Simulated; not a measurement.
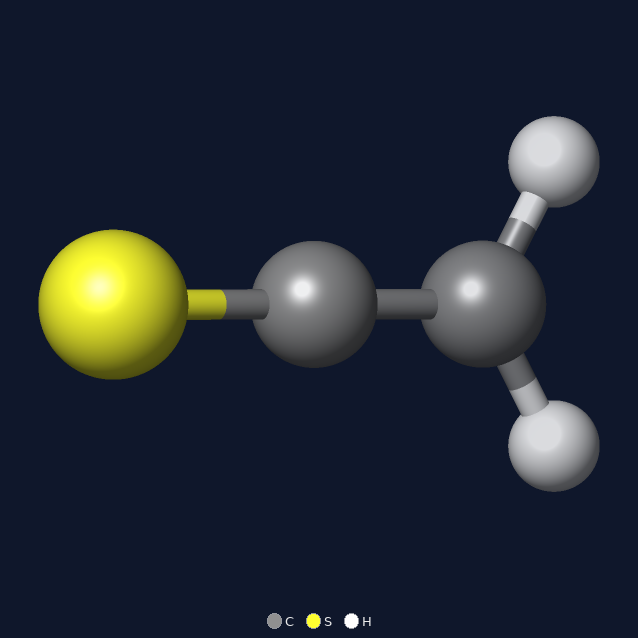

A ball-and-stick model of a molecule. Every bond is drawn as one stick, whatever its order.

The geometry was computed by an optimisation with PBE0-D4/def2-TZVP. No frequency run is at hand to confirm it as a minimum.

Count the atoms of each element.

C2H2S, 5 atoms: 2 carbon, 2 hydrogen and 1 sulfur.

How many bonds of each kind are drawn?

2 C–H, 1 C–C, 1 C–S. Sticks follow a distance rule.

Cost: the PBE0-D4/def2-TZVP run behind this (5 atoms in its input) took 7.5 s of wall time on 2 threads of Arm Neoverse V2. The host was shared with other jobs. The program was a development build.
